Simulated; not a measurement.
# WSe: energy against volume, part 2 of 2

This session on WSe sets out to follow the energy without spin against volume.

DFT r2SCAN+U, scalar-relativistic, plane waves, PAW.

**5. V/V0 = 0.96, start: no spin polarisation**

The input, input.yaml:

```yaml
crystal:
  lattice:
    - [0.0, 3.0602582308, 3.0602582308]
    - [3.0602582308, 0.0, 3.0602582308]
    - [3.0602582308, 3.0602582308, 0.0]
  atoms:
    - { symbol: W, position: [0.0, 0.0, 0.0] }
    - { symbol: Se, position: [0.25, 0.25, 0.25] }
basis:
  ecutwfc: 500
kpoints:
  mp_grid: { grid: [12, 12, 12] }
hamiltonian:
  xc: r2scan
  hubbard: { sites: [{ species: W, l: d, u_eff: 6.2 }] }
scf:
  occupations: { method: gaussian, width: 0.1 }
output:
  forces: true
  stress: true
  eigenvalues: true
```

Started as:

```sh
$ dft run input.yaml --threads 1 --pin off --max-ram 2560MiB --backend cpu --events-out ev --progress --plain --runs-dir out
```

The program printed, cut to the lines that bear on the results:

```text
[...]
SCF converged after 13 iterations
Free energy (F): -15868.300243 eV
[...]
E sigma→0 (E₀):  -15868.300243 eV
Fermi energy:    8.495820 eV
[...]
--- Forces (eV/Å), atoms counted from 1 ---
  atom   1  W     -0.00000000     0.00000000     0.00000000
  atom   2  Se    -0.00000000     0.00000000     0.00000000
[...]
--- Stress (GPa, compression-positive) ---
       -0.796958      -0.000000       0.000000
       -0.000000      -0.796958       0.000000
        0.000000       0.000000      -0.796958
  P = ⅓ Tr σ = -0.7970 GPa (-7.970 kbar)
--- Band table (eV; the first three rows and the last of 72) ---
  k-point 0: bands = ["-66.7167", "-39.6711", "-39.6711", "-39.6711", "-39.6650", "-39.6650", "-30.3283", "-30.3283", "-30.3283", "-5.3521", "5.6698", "5.6698", "5.6698", "5.7331", "5.7331", "9.2268", "14.4898", "14.4898", "14.4898"]
[...]
Occupation matrices written to <dir>
```

Wall time 16 s (1 thread of Intel Xeon Platinum 8488C (Sapphire Rapids), shared host); peak memory 0.65 GiB.

Read-out: -7934.1501 eV/atom at zero smearing, pressure -0.80 GPa and a gap of 1.47 eV on the mesh.

**6. V/V0 = 1.04, start: no spin polarisation**

input.yaml: that of step 5 with these lines changed.

```diff
@@ -2,5 +2,5 @@
   lattice:
-    - [0.0, 3.0602582308, 3.0602582308]
-    - [3.0602582308, 0.0, 3.0602582308]
-    - [3.0602582308, 3.0602582308, 0.0]
+    - [0.0, 3.1430076887, 3.1430076887]
+    - [3.1430076887, 0.0, 3.1430076887]
+    - [3.1430076887, 3.1430076887, 0.0]
   atoms:
```

Started as:

```sh
$ dft run input.yaml --threads 1 --pin off --max-ram 2560MiB --backend cpu --events-out ev --progress --plain --runs-dir out
```

The program printed, cut to the lines that bear on the results:

```text
Warning: RAYON_NUM_THREADS=1 ignored (pool sized by the plan → 1); use --threads N
W: projections on atomic orbitals take those of the free atom [Kr 4d10 4f14] 5s2 5p6 5d4 6s2, of charge +0.00 (hamiltonian.pseudopotentials.projection_atoms); the dataset's partial waves leave at most 6.5e-5 of an orbital's norm unspanned inside its sphere
Se: projections on atomic orbitals take those of the free atom [Ar] 3d10 4s2 4p4, of charge +0.00 (hamiltonian.pseudopotentials.projection_atoms); the dataset's partial waves leave at most 2.3e-6 of an orbital's norm unspanned inside its sphere
[...]
[... 4 set-up lines as earlier in the session ...]
[...]
Crystal: 2 atoms, lattice volume = 62.096 Å³
[...]
SCF iter  17: F=-15868.215606 eV  HF=-15868.215606 eV  |F-HF|=2.52e-8  |Δ(HF+E_count)|=   1.82e-6  Δρ=7.02e-6  dr2=1.34e-8  dr2_τ=1.70e-9  ethr=3.33e-10  ⟨swp⟩=3.3  Hψ=6173  notcnv=0
[...]
SCF converged after 17 iterations
Free energy (F): -15868.215606 eV
[...]
E sigma→0 (E₀):  -15868.215606 eV
Fermi energy:    7.295030 eV
[...]
--- Forces (eV/Å), atoms counted from 1 ---
  atom   1  W     -0.00000000     0.00000000     0.00000000
  atom   2  Se    -0.00000000     0.00000000     0.00000000
[...]
--- Stress (GPa, compression-positive) ---
       -4.591886       0.000000       0.000000
       -0.000000      -4.591886       0.000000
        0.000000       0.000000      -4.591886
  P = ⅓ Tr σ = -4.5919 GPa (-45.919 kbar)
--- Band table (eV; the first three rows and the last of 72) ---
  k-point 0: bands = ["-67.9179", "-40.6066", "-40.6066", "-40.6066", "-40.6020", "-40.6020", "-31.5023", "-31.5023", "-31.5023", "-6.0376", "4.6629", "4.6629", "4.9179", "4.9179", "4.9179", "7.9778", "13.1770", "13.1770", "13.1770"]
[...]
Occupation matrices written to <dir>
```

Wall time 22 s (1 thread of Intel Xeon Platinum 8488C (Sapphire Rapids), shared host); peak memory 0.72 GiB.

Result: -7934.1078 eV/atom at zero smearing, pressure -4.59 GPa and a gap of 1.38 eV on the mesh.

**7. V/V0 = 1.1, start: no spin polarisation**

input.yaml: that of step 6 with these lines changed.

```diff
@@ -2,5 +2,5 @@
   lattice:
-    - [0.0, 3.1430076887, 3.1430076887]
-    - [3.1430076887, 0.0, 3.1430076887]
-    - [3.1430076887, 3.1430076887, 0.0]
+    - [0.0, 3.2023236695, 3.2023236695]
+    - [3.2023236695, 0.0, 3.2023236695]
+    - [3.2023236695, 3.2023236695, 0.0]
   atoms:
```

Started as:

```sh
$ dft run input.yaml --threads 1 --pin off --max-ram 2560MiB --backend cpu --events-out ev --progress --plain --runs-dir out
```

The program printed, cut to the lines that bear on the results:

```text
[...]
SCF converged after 12 iterations
Free energy (F): -15868.090617 eV
[...]
E sigma→0 (E₀):  -15868.090617 eV
Fermi energy:    6.504534 eV
[...]
--- Forces (eV/Å), atoms counted from 1 ---
  atom   1  W     -0.00000000     0.00000000     0.00000000
  atom   2  Se    -0.00000000    -0.00000000     0.00000000
[...]
--- Stress (GPa, compression-positive) ---
       -6.476433      -0.000000      -0.000000
       -0.000000      -6.476433       0.000000
       -0.000000       0.000000      -6.476433
  P = ⅓ Tr σ = -6.4764 GPa (-64.764 kbar)
--- Band table (eV; the first three rows and the last of 72) ---
  k-point 0: bands = ["-68.7142", "-41.2232", "-41.2232", "-41.2232", "-41.2194", "-41.2194", "-32.2827", "-32.2827", "-32.2827", "-6.4925", "3.9503", "3.9503", "4.4199", "4.4199", "4.4199", "7.1545", "12.2997", "12.2997", "12.2997"]
[...]
Occupation matrices written to <dir>
```

It took 17 s on 1 thread of Intel Xeon Platinum 8488C (Sapphire Rapids), shared host; peak memory 0.74 GiB.

Read-out: -7934.0453 eV/atom at zero smearing, pressure -6.48 GPa and a gap of 1.31 eV on the mesh.

**8. V/V0 = 1.18, start: no spin polarisation**

input.yaml: that of step 7 with these lines changed.

```diff
@@ -2,5 +2,5 @@
   lattice:
-    - [0.0, 3.2023236695, 3.2023236695]
-    - [3.2023236695, 0.0, 3.2023236695]
-    - [3.2023236695, 3.2023236695, 0.0]
+    - [0.0, 3.2781463077, 3.2781463077]
+    - [3.2781463077, 0.0, 3.2781463077]
+    - [3.2781463077, 3.2781463077, 0.0]
   atoms:
```

Started as:

```sh
$ dft run input.yaml --threads 1 --pin off --max-ram 2560MiB --backend cpu --events-out ev --progress --plain --runs-dir out
```

The program printed, cut to the lines that bear on the results:

```text
[...]
The result is that of the SCF that stage 1 started: 5.1 eV lower in free energy than the state whose close was followed first; 18 iterations were spent on what was left
SCF converged after 6 iterations
Free energy (F): -15867.870972 eV
[...]
E sigma→0 (E₀):  -15867.870972 eV
Fermi energy:    5.573386 eV
[...]
--- Forces (eV/Å), atoms counted from 1 ---
  atom   1  W     -0.00000000    -0.00000000     0.00000000
  atom   2  Se    -0.00000000     0.00000000    -0.00000000
[...]
--- Stress (GPa, compression-positive) ---
       -8.119812      -0.000000       0.000000
        0.000000      -8.119812       0.000000
        0.000000       0.000000      -8.119812
  P = ⅓ Tr σ = -8.1198 GPa (-81.198 kbar)
--- Band table (eV; the first three rows and the last of 72) ---
  k-point 0: bands = ["-69.6602", "-41.9521", "-41.9521", "-41.9521", "-41.9491", "-41.9491", "-33.2121", "-33.2121", "-33.2121", "-7.0348", "3.1001", "3.1001", "3.8284", "3.8284", "3.8284", "6.1824", "11.2537", "11.2537", "11.2537"]
[...]
Occupation matrices written to <dir>
```

Run time: 73 s. Hardware: 1 thread of Intel Xeon Platinum 8488C (Sapphire Rapids), shared host; peak memory 0.75 GiB.

Result: -7933.9355 eV/atom at zero smearing, pressure -8.12 GPa and a gap of 1.23 eV on the mesh.

**9. Summary: the volume**

The cell is scaled evenly at fixed fractional positions; V0 is the volume of the base cell. Start: no spin polarisation.

```
V/V0  energy above the lowest (meV/atom)  pressure (GPa)
0.80                                 171            14.6
0.86                                52.2             7.1
0.92                                3.57             1.9
0.96                                0.00            -0.8
1.00                                14.1            -2.9
1.04                                42.3            -4.6
1.10                                 105            -6.5
1.18                                 215            -8.1
```

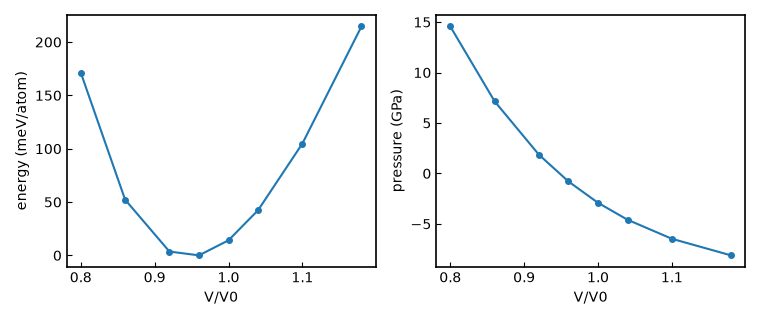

Energy above the lowest point and pressure against volume.

**10. Results**

This closing draws on all 2 parts.

| quantity | value |
| --- | --- |
| lowest point, start “no spin polarisation” | V/V0 = 0.96 |

**Reading.** For the start “no spin polarisation” the lowest point lies at V/V0 = 0.96. The pressure passes through zero near V/V0 = 0.948, about 28.30 Å³/atom. The base cell is magnetic, so this curve without spin is not the ground state's. These runs have no spin-orbit coupling; with W it would split and shift bands.
